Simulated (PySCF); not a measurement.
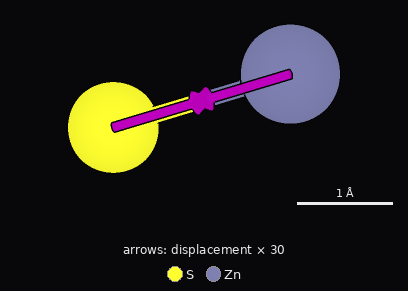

A relaxation of ZnS. The starting structure is drawn; purple arrows show the displacements, 30 times their true length. The two geometries are superimposed by the best rigid fit.

A ball-and-stick model, seen at a tilt.

The start comes from GFN2-xTB. Its atoms were then displaced at random by about 0.03 Å.

Level of theory: PySCF, PBE0-D3(BJ)/def2-SVP geometry optimisation, gas phase. 

What happened in the run?

Over 4 geometry steps the energy falls by 4.86 kJ/mol. The largest moves after the best rigid fit, 0.041 Å, are those of S and Zn atoms. By element the largest moves are S 0.041 Å, Zn 0.041 Å. Among the contacts that change: S–Zn 2.136 → 2.054 Å.

Time and hardware: the PBE0-D3(BJ)/def2-SVP geometry optimisation behind this (2 atoms in its input) took 5.7 s (wall time) on one thread of Arm Neoverse N1, with a peak memory of 0.25 GiB. The host was shared, so the time is rough.
